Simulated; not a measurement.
# H on Ti(0001): change of the work function, part 2 of 6

Wanted: Δφ(θ) for H/Ti(0001), starting from the fcc site.

Plane-wave DFT, PBE, built-in PAW (the session's first sound run).

So far, work function, upper face (eV): step 2 (the clean slab) 4.37.

## (3) The covered slab, k-mesh 4×4×1, coverage 0.111 ML

System of this step: H/Ti(0001). The cell holds 37 atoms: 36 Ti and 1 H. Cell: a = 8.850 Å, b = 8.850 Å, c = 25.786 Å, α = 90.0°, β = 90.0°, γ = 60.0°. Vacuum lies along c.

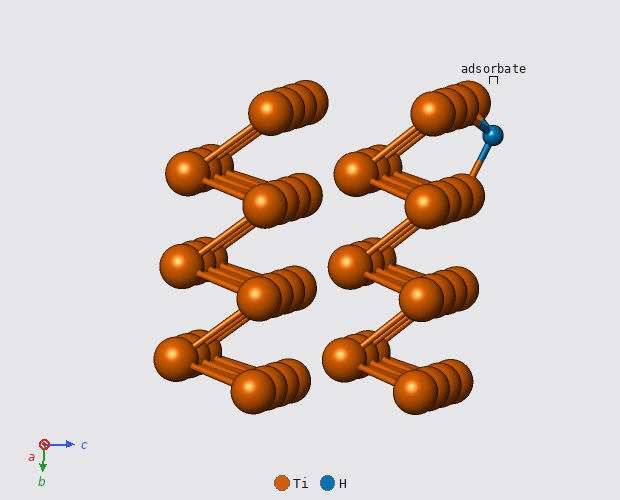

The cell of this step (titanium orange, hydrogen blue). Bonds to atoms that aren't drawn are left out. Some periodic images of atoms are drawn too.

The clean slab as it ended is repeated in the plane and the adsorbate is set on one face; the cell's size fixes the coverage, and the k-mesh shrinks with it to keep the sampling density about even. Adsorbate and upper layers relax, since the dipole depends on the height.

Contents of input.yaml:

```yaml
crystal:
  lattice:
    - [8.8500000001, 0.0, 0.0]
    - [4.425, 7.6643248235, 0.0]
    - [0.0, 0.0, 25.7857247191]
  atoms:
    - { symbol: Ti, position: [0.2222222222, 0.2222222222, 0.3490303297] }
    - { symbol: Ti, position: [0.0, 0.0, 0.439867412] }
    - { symbol: Ti, position: [0.2222222222, 0.2222222222, 0.5333417649] }
    - { symbol: Ti, position: [0.0, 0.0, 0.6174454672] }
    - { symbol: Ti, position: [0.2222222222, 0.5555555556, 0.3490303297] }
    - { symbol: Ti, position: [0.0, 0.3333333333, 0.439867412] }
    - { symbol: Ti, position: [0.2222222222, 0.5555555556, 0.5333417649] }
    - { symbol: Ti, position: [0.0, 0.3333333333, 0.6174454672] }
    - { symbol: Ti, position: [0.2222222222, 0.8888888889, 0.3490303297] }
    - { symbol: Ti, position: [0.0, 0.6666666667, 0.439867412] }
    - { symbol: Ti, position: [0.2222222222, 0.8888888889, 0.5333417649] }
    - { symbol: Ti, position: [0.0, 0.6666666667, 0.6174454672] }
    - { symbol: Ti, position: [0.5555555556, 0.2222222222, 0.3490303297] }
    - { symbol: Ti, position: [0.3333333333, 0.0, 0.439867412] }
    - { symbol: Ti, position: [0.5555555556, 0.2222222222, 0.5333417649] }
    - { symbol: Ti, position: [0.3333333333, 0.0, 0.6174454672] }
    - { symbol: Ti, position: [0.5555555556, 0.5555555556, 0.3490303297] }
    - { symbol: Ti, position: [0.3333333333, 0.3333333333, 0.439867412] }
    - { symbol: Ti, position: [0.5555555556, 0.5555555556, 0.5333417649] }
    - { symbol: Ti, position: [0.3333333333, 0.3333333333, 0.6174454672] }
    - { symbol: Ti, position: [0.5555555556, 0.8888888889, 0.3490303297] }
    - { symbol: Ti, position: [0.3333333333, 0.6666666667, 0.439867412] }
    - { symbol: Ti, position: [0.5555555556, 0.8888888889, 0.5333417649] }
    - { symbol: Ti, position: [0.3333333333, 0.6666666667, 0.6174454672] }
    - { symbol: Ti, position: [0.8888888889, 0.2222222222, 0.3490303297] }
    - { symbol: Ti, position: [0.6666666667, 0.0, 0.439867412] }
    - { symbol: Ti, position: [0.8888888889, 0.2222222222, 0.5333417649] }
    - { symbol: Ti, position: [0.6666666667, 0.0, 0.6174454672] }
    - { symbol: Ti, position: [0.8888888889, 0.5555555556, 0.3490303297] }
    - { symbol: Ti, position: [0.6666666667, 0.3333333333, 0.439867412] }
    - { symbol: Ti, position: [0.8888888889, 0.5555555556, 0.5333417649] }
    - { symbol: Ti, position: [0.6666666667, 0.3333333333, 0.6174454672] }
    - { symbol: Ti, position: [0.8888888889, 0.8888888889, 0.3490303297] }
    - { symbol: Ti, position: [0.6666666667, 0.6666666667, 0.439867412] }
    - { symbol: Ti, position: [0.8888888889, 0.8888888889, 0.5333417649] }
    - { symbol: Ti, position: [0.6666666667, 0.6666666667, 0.6174454672] }
    - { symbol: H, position: [0.1111111111, 0.1111111111, 0.6509696703] }
kpoints:
  mp_grid: { grid: [4, 4, 1] }
hamiltonian:
  xc: pbe
scf:
  occupations: { method: fermi_dirac, width: 0.1 }
  convergence: { dr2_threshold: 1.0e-08 }
efield:
  axis: 3
  dipole_correction: true
  ramp_position: 0.97
  ramp_width: 0.06
relax:
  f_tol: 0.02
  max_steps: 60
  constraints:
    - { sites: [0, 1, 4, 5, 8, 9, 12, 13, 16, 17, 20, 21, 24, 25, 28, 29, 32, 33] }
output:
  bader: true
  write_potential: true
  write_density: true
  volumetric_format: npy
```

The run is started by

```
dft run input.yaml --threads 8 --pin off --max-ram 12288MiB --backend cpu --events-out ev --progress --plain --runs-dir out
```

Numbers of over 12 decimals in the logs are rounded to 6 here.

The log of the run:

```text
[...]
Crystal: 37 atoms, lattice volume = 1749.027 Å³
Basis set: ecut = 420 eV, 34221 PW (Γ), exchange–correlation on 120×120×360 points (8 copies of the dense FFT grid, shifted against one another)
Bands: 260, of which v1, the nominal top of the filled ones, is band 217 counted from 1 (216 counted from 0)
Symmetry: 6 space group operations
[...]
k-points: 4 of 16 (time reversal used)
[...]
SCF iter   1: F=—  HF=-89988.819786 eV  |F-HF|=—  |Δ(HF+E_count)|=         —  Δρ=6.00e-3  dr2=4.93e0  ethr=1.77e-3  p=0.032 e·Å  D=3.26e-3 V/Å  ΔV_dip=-0.08 eV  dr2_dipole=1.31e0  V_vac-E_F(+/−)=4.01/4.09 eV  ⟨swp⟩=10.2  Hψ=5113  notcnv=0
[...]
SCF iter  11: F=-89988.753935 eV  HF=-89988.753935 eV  |F-HF|=2.92e-9  |Δ(HF+E_count)|=   2.10e-8  Δρ=2.94e-7  dr2=3.20e-9  ethr=2.31e-12  p=0.029 e·Å  D=3.03e-3 V/Å  ΔV_dip=-0.08 eV  dr2_dipole=2.92e-11  V_vac-E_F(+/−)=4.34/4.42 eV  ⟨swp⟩=11.8  Hψ=6361  notcnv=0
SCF 1 converged in 11 iterations: F = -89988.753935 eV  dr2 = 3.20e-9
[...]
relax step   1: F+E_penalty+E_count = -89988.75393451 eV  Δ(F+E_penalty+E_count) = +0.000e0 eV  max|allowed force component| = 5.324e-1 eV/Å  Δτ_max = 0.0000 Å  (11 SCF iters, accepted)
[...]
SCF iter  10: F=-89988.814333 eV  HF=-89988.814333 eV  |F-HF|=8.43e-9  |Δ(HF+E_count)|=   3.11e-8  Δρ=2.09e-7  dr2=1.45e-9  ethr=2.31e-12  p=0.023 e·Å  D=2.33e-3 V/Å  ΔV_dip=-0.06 eV  dr2_dipole=1.68e-11  V_vac-E_F(+/−)=4.36/4.42 eV  ⟨swp⟩=12.2  Hψ=6439  notcnv=0
SCF 2 converged in 10 iterations: F = -89988.814333 eV  dr2 = 1.45e-9
[...]
relax step   2: F+E_penalty+E_count = -89988.81433323 eV  Δ(F+E_penalty+E_count) = -6.040e-2 eV  max|allowed force component| = 1.005e-1 eV/Å  Δτ_max = 0.1949 Å  (10 SCF iters, accepted)
SCF iter   1: F=—  HF=-89988.823238 eV  |F-HF|=—  |Δ(HF+E_count)|=         —  Δρ=1.13e-3  dr2=2.19e-1  ethr=1.94e-4  p=0.023 e·Å  D=2.33e-3 V/Å  ΔV_dip=-0.06 eV  dr2_dipole=3.68e-2  V_vac-E_F(+/−)=4.36/4.42 eV  ⟨swp⟩=2.0  Hψ=1647  notcnv=0
[...]
SCF iter   9: F=-89988.818271 eV  HF=-89988.818271 eV  |F-HF|=7.93e-9  |Δ(HF+E_count)|=   1.50e-8  Δρ=2.20e-7  dr2=2.01e-9  ethr=2.31e-12  p=0.022 e·Å  D=2.27e-3 V/Å  ΔV_dip=-0.06 eV  dr2_dipole=7.29e-13  V_vac-E_F(+/−)=4.36/4.42 eV  ⟨swp⟩=17.0  Hψ=10152  notcnv=0
SCF 3 converged in 9 iterations: F = -89988.818271 eV  dr2 = 2.01e-9
[...]
relax step   3: F+E_penalty+E_count = -89988.81827130 eV  Δ(F+E_penalty+E_count) = -3.938e-3 eV  max|allowed force component| = 1.517e-2 eV/Å  Δτ_max = 0.0238 Å  (9 SCF iters, accepted)
NSCF: frozen V_eff on 4 k-points
[...]
SCF converged after 9 iterations
Free energy (F): -89988.818271 eV
[...]
Internal energy: -89986.562398 eV  (E = F + TS)
E sigma→0 (E₀):  -89987.690335 eV
Entropy (-TS):   -2.255874 eV (-60.970 meV/atom)
Fermi energy:    2.103702 eV
Dipole field:    D = 0.002273 V/Å  (p = 0.021966 e·Å, saw-weighted, corrected)
Work function:   Φ+ = 4.3630 eV   Φ− = 4.4216 eV
[...]
--- Forces (eV/Å), atoms counted from 1 ---
  atom   1  Ti     0.00511728     0.00295446     0.60583213
  atom   2  Ti    -0.00118650    -0.00068503    -0.57631491
  atom   3  Ti    -0.01075422    -0.00620895    -0.00323336
  atom   4  Ti     0.00266369     0.00153788     0.01104557
  atom   5  Ti    -0.00407823     0.00235457     0.60439523
  atom   6  Ti    -0.00000000     0.00137005    -0.57631491
  atom   7  Ti     0.01313718    -0.00758475    -0.00594636
  atom   8  Ti     0.00000000    -0.00307576     0.01104557
  atom   9  Ti     0.00000000    -0.00590893     0.60583213
  atom  10  Ti     0.00874300    -0.00504777    -0.62459104
  atom  11  Ti    -0.00000000     0.01241791    -0.00323336
  atom  12  Ti     0.00279801    -0.00161543    -0.00727831
  atom  13  Ti     0.00000000    -0.00470913     0.60439523
  atom  14  Ti     0.00118650    -0.00068503    -0.57631491
  atom  15  Ti    -0.00000000     0.01516951    -0.00594636
  atom  16  Ti    -0.00266369     0.00153788     0.01104557
  atom  17  Ti     0.00407823     0.00235457     0.60439523
  atom  18  Ti    -0.00755540    -0.00436211    -0.60298878
  atom  19  Ti    -0.01313718    -0.00758475    -0.00594636
  atom  20  Ti     0.00144429     0.00083386    -0.00147432
  atom  21  Ti    -0.00280686     0.00162054     0.59556018
  atom  22  Ti    -0.00000000     0.00872422    -0.60298878
  atom  23  Ti     0.00213037    -0.00122997     0.00787600
  atom  24  Ti     0.00000000    -0.00166772    -0.00147432
  atom  25  Ti    -0.00511728     0.00295446     0.60583213
  atom  26  Ti    -0.00000000     0.01009555    -0.62459104
  atom  27  Ti     0.01075422    -0.00620895    -0.00323336
  atom  28  Ti    -0.00000000     0.00323087    -0.00727831
  atom  29  Ti     0.00000000    -0.00324109     0.59556018
  atom  30  Ti     0.00755540    -0.00436211    -0.60298878
  atom  31  Ti    -0.00000000     0.00245994     0.00787600
  atom  32  Ti    -0.00144429     0.00083386    -0.00147432
  atom  33  Ti     0.00280686     0.00162054     0.59556018
  atom  34  Ti    -0.00874300    -0.00504777    -0.62459104
  atom  35  Ti    -0.00213037    -0.00122997     0.00787600
  atom  36  Ti    -0.00279801    -0.00161543    -0.00727831
  atom  37  H     -0.00000000    -0.00000000    -0.00859694
  max |Σ_I F_I| component: 4.92e-5 eV/Å
--- Band table (eV) ---
  k-point 0: bands = [... 213 lower, 2.0932, 2.0936, 2.0936, 2.1345, 2.1803, 2.1897, 2.1897, 2.1940, ... 39 higher]
  k-point 1: bands = [... 213 lower, 2.0479, 2.0500, 2.0759, 2.1076, 2.1238, 2.1644, 2.1980, 2.1982, ... 39 higher]
  k-point 2: bands = [... 213 lower, 2.0135, 2.0169, 2.1105, 2.1231, 2.1252, 2.1325, 2.1814, 2.2369, ... 39 higher]
  k-point 3: bands = [... 213 lower, 2.0187, 2.0592, 2.0920, 2.1145, 2.1173, 2.1668, 2.1820, 2.1835, ... 39 higher]
--- Relaxed structure (3 steps of the walk, 3 accepted, 0 SCFs on fresh bases) ---
  F+E_penalty+E_count = -89988.81827130 eV   max|allowed force component| = 1.517e-2 eV/Å
  atoms:
    - { symbol: Ti, position: [0.222222, 0.222222, 0.349030] }
    - { symbol: Ti, position: [1.1111101403313757e-11, 1.1111101403313755e-11, 0.439867] }
    - { symbol: Ti, position: [0.222231, 0.222231, 0.533566] }
    - { symbol: Ti, position: [0.00149659, 0.00149659, 0.618203] }
    - { symbol: Ti, position: [0.222222, 0.555556, 0.349030] }
    - { symbol: Ti, position: [1.1111112030448567e-11, 0.333333, 0.439867] }
    - { symbol: Ti, position: [0.221567, 0.555883, 0.532884] }
    - { symbol: Ti, position: [0.00149659, 0.330340, 0.618203] }
    - { symbol: Ti, position: [0.222222, 0.888889, 0.349030] }
    - { symbol: Ti, position: [-2.2222279572048365e-11, 0.666667, 0.439867] }
    - { symbol: Ti, position: [0.222231, 0.888871, 0.533566] }
    - { symbol: Ti, position: [-0.000681836, 0.667008, 0.616993] }
    - { symbol: Ti, position: [0.555556, 0.222222, 0.349030] }
    - { symbol: Ti, position: [0.333333, 1.1111101403313754e-11, 0.439867] }
    - { symbol: Ti, position: [0.555883, 0.221567, 0.532884] }
    - { symbol: Ti, position: [0.330340, 0.00149659, 0.618203] }
    - { symbol: Ti, position: [0.555556, 0.555556, 0.349030] }
    - { symbol: Ti, position: [0.333333, 0.333333, 0.439867] }
    - { symbol: Ti, position: [0.555883, 0.555883, 0.532884] }
    - { symbol: Ti, position: [0.334343, 0.334343, 0.616954] }
    - { symbol: Ti, position: [0.555556, 0.888889, 0.349030] }
    - { symbol: Ti, position: [0.333333, 0.666667, 0.439867] }
    - { symbol: Ti, position: [0.555299, 0.889017, 0.532745] }
    - { symbol: Ti, position: [0.334343, 0.664648, 0.616954] }
    - { symbol: Ti, position: [0.888889, 0.222222, 0.349030] }
    - { symbol: Ti, position: [0.666667, -2.2222234688031937e-11, 0.439867] }
    - { symbol: Ti, position: [0.888871, 0.222231, 0.533566] }
    - { symbol: Ti, position: [0.667008, -0.000681836, 0.616993] }
    - { symbol: Ti, position: [0.888889, 0.555556, 0.349030] }
    - { symbol: Ti, position: [0.666667, 0.333333, 0.439867] }
    - { symbol: Ti, position: [0.889017, 0.555299, 0.532745] }
    - { symbol: Ti, position: [0.664648, 0.334343, 0.616954] }
    - { symbol: Ti, position: [0.888889, 0.888889, 0.349030] }
    - { symbol: Ti, position: [0.666667, 0.666667, 0.439867] }
    - { symbol: Ti, position: [0.889017, 0.889017, 0.532745] }
    - { symbol: Ti, position: [0.667008, 0.667008, 0.616993] }
    - { symbol: H, position: [0.111111, 0.111111, 0.659452] }
--- Bader charges: 37 sites ---
  site symbol  charge [e]  shift [e]
     0     Ti     -0.0545     0.0000
     1     Ti      0.0284     0.0000
     2     Ti      0.1539     0.0000
     3     Ti      0.1156     0.0000
     4     Ti     -0.0536     0.0000
     5     Ti      0.0274     0.0000
     6     Ti      0.1496     0.0000
     7     Ti      0.1156     0.0000
     8     Ti     -0.0545     0.0000
     9     Ti      0.0588     0.0000
    10     Ti      0.1539     0.0000
    11     Ti     -0.1715     0.0000
    12     Ti     -0.0536     0.0000
    13     Ti      0.0274     0.0000
    14     Ti      0.1496     0.0000
    15     Ti      0.1156     0.0000
    16     Ti     -0.0536     0.0000
    17     Ti      0.0491     0.0000
    18     Ti      0.1496     0.0000
    19     Ti     -0.1365     0.0000
    20     Ti     -0.0543     0.0000
    21     Ti      0.0484     0.0000
    22     Ti      0.1393     0.0000
    23     Ti     -0.1365     0.0000
    24     Ti     -0.0545     0.0000
    25     Ti      0.0588     0.0000
    26     Ti      0.1539     0.0000
    27     Ti     -0.1715     0.0000
    28     Ti     -0.0543     0.0000
    29     Ti      0.0484     0.0000
    30     Ti      0.1393     0.0000
    31     Ti     -0.1365     0.0000
    32     Ti     -0.0543     0.0000
    33     Ti      0.0586     0.0000
    34     Ti      0.1393     0.0000
    35     Ti     -0.1715     0.0000
    36      H     -0.6692     0.0000
  estimated error of the sums over rays = 5.9e-4 e
```

The job ended after 5 min (8 threads of Intel Xeon Platinum 8259CL at 2.50GHz (Skylake/Cascade Lake), shared host; peak memory 7.4 GiB; 36 min of CPU time).

Step by step:

```
step  energy less that of the first step (eV)  largest force component (eV/Å)
   1                                   0.0000                          0.5324
   2                                  -0.0604                          0.1005
   3                                  -0.0643                          0.0152
```

Forces are held to the 6 operations that the run works with; a distortion that breaks them can't arise in this run.

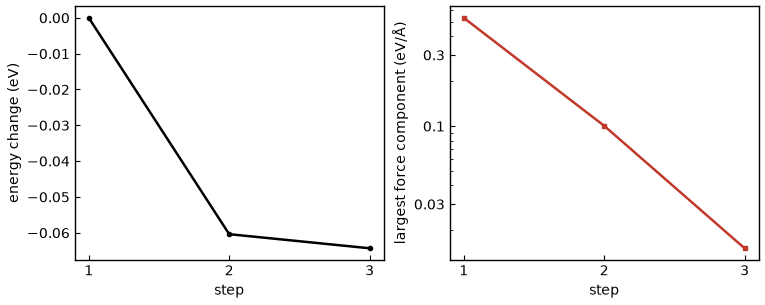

Energy and largest force along the relaxation.

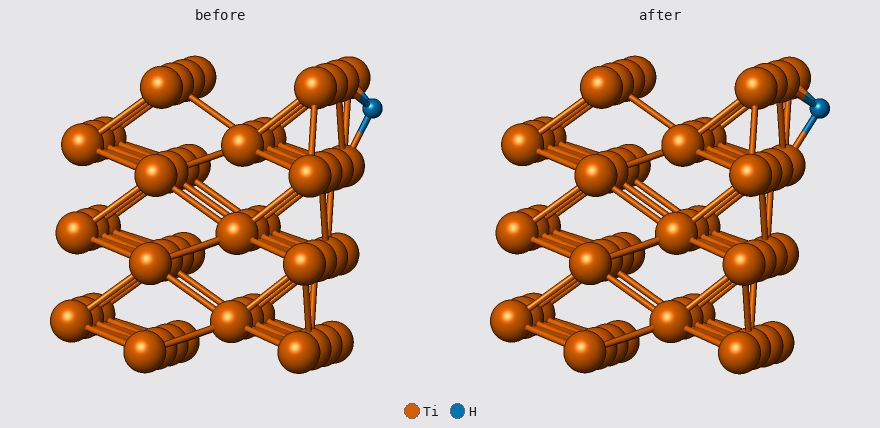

Before and after, at one scale. Bonds to atoms that aren't drawn are left out.

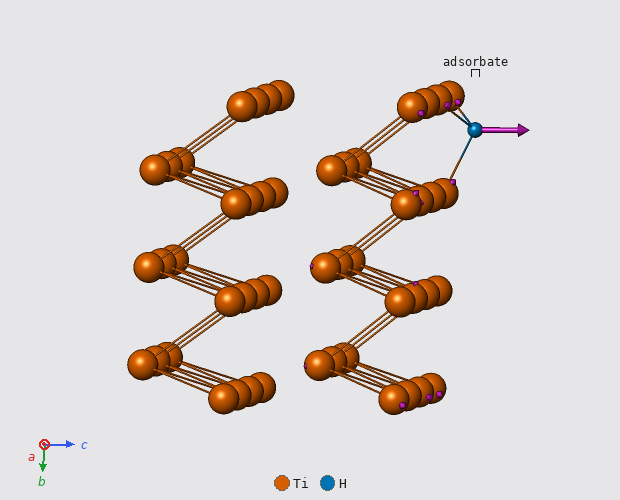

Displacements in the relaxation, exaggerated; the longest in the cell stands for 0.22 Å. Bonds to atoms that aren't drawn are left out. Some periodic images of atoms are drawn too.

The atoms that moved most (Å):

```
atom      dx      dy      dz  length
 H37   0.000   0.000   0.219   0.219
 Ti8   0.000  -0.023   0.020   0.030
Ti16  -0.020   0.011   0.020   0.030
 Ti4   0.020   0.011   0.020   0.030
Ti24   0.000  -0.015  -0.013   0.020
Ti32  -0.013   0.008  -0.013   0.020
Ti20   0.013   0.008  -0.013   0.020
Ti31   0.000  -0.002  -0.015   0.016
```

Final coordinates:

```xyz
37
Lattice="8.8500 0.0000 0.0000 4.4250 7.6643 0.0000 0.0000 0.0000 25.7857" Properties=species:S:1:pos:R:3
Ti    2.9500    1.7032    9.0000
Ti    0.0000    0.0000   11.3423
Ti    2.9501    1.7033   13.7584
Ti    0.0199    0.0115   15.9408
Ti    4.4250    4.2580    9.0000
Ti    1.4750    2.5548   11.3423
Ti    4.4206    4.2605   13.7408
Ti    1.4750    2.5318   15.9408
Ti    5.9000    6.8127    9.0000
Ti    2.9500    5.1095   11.3423
Ti    5.9000    6.8126   13.7584
Ti    2.9455    5.1122   15.9096
Ti    5.9000    1.7032    9.0000
Ti    2.9500    0.0000   11.3423
Ti    5.9000    1.6982   13.7408
Ti    2.9301    0.0115   15.9408
Ti    7.3750    4.2580    9.0000
Ti    4.4250    2.5548   11.3423
Ti    7.3794    4.2605   13.7408
Ti    4.4384    2.5625   15.9086
Ti    8.8500    6.8127    9.0000
Ti    5.9000    5.1095   11.3423
Ti    8.8483    6.8137   13.7372
Ti    5.9000    5.0941   15.9086
Ti    8.8500    1.7032    9.0000
Ti    5.9000    0.0000   11.3423
Ti    8.8499    1.7033   13.7584
Ti    5.9000   -0.0052   15.9096
Ti   10.3250    4.2580    9.0000
Ti    7.3750    2.5548   11.3423
Ti   10.3250    4.2560   13.7372
Ti    7.3616    2.5625   15.9086
Ti   11.8000    6.8127    9.0000
Ti    8.8500    5.1095   11.3423
Ti   11.8017    6.8137   13.7372
Ti    8.8545    5.1122   15.9096
H     1.4750    0.8516   17.0045
```

Numbers from this step:

```yaml
energy_at_zero_smearing: -89987.6903 eV
work_function_upper_face: 4.363 eV
work_function_lower_face: 4.422 eV
dipole_along_the_normal: 0.02197 e·Å
step_between_the_vacuum_levels: -0.05861 eV
```

Running mean over 2.342 Å of the planar mean; the ramp of the sawtooth is left out. Electron's electrostatic potential energy less the Fermi level against z:

```
z (Å)  electron's electrostatic potential energy less the Fermi level (eV)
    4                                                                 4.42
    6                                                                 4.24
    8                                                                -3.13
   10                                                                -6.59
   12                                                                -6.41
   14                                                                -6.93
   16                                                                -6.85
   18                                                                 3.01
   20                                                                 4.35
   22                                                                 4.36
```

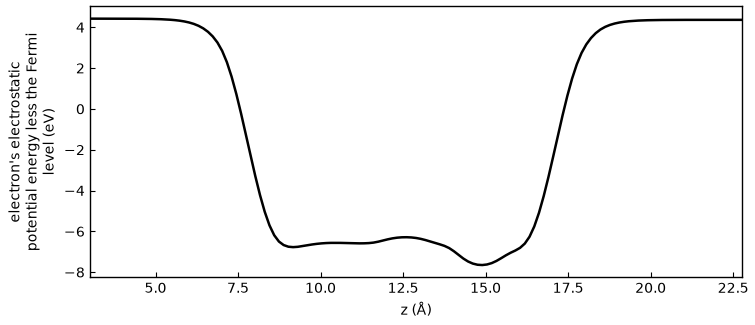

Electron's electrostatic potential energy less the Fermi level against z.

The relaxation took 3 steps and lowered the energy by 0.064 eV; the largest force on the free atoms ends at 0.015 eV/Å.

The covered face has 4.36 eV, -0.01 eV against the clean one; the bare back face has moved by -0.00 eV, a measure of how thin the slab is.

[end of part 2 of 6]

[Logs are printed without paths, hosts, clocks, repeated set-up lines and the standing remarks that a program may print on its own settings, such as how far it seeks lower states.]

[Hosts, paths, dates, database ids (printed as entryN), source tags and the programs' standing remarks are cut or masked in the printed files.]

[Maps of the electrostatic potential energy from the program leave out the sawtooth potential of an applied field or a dipole correction, so their vacuum need not be flat; planar profiles and work functions include it.]
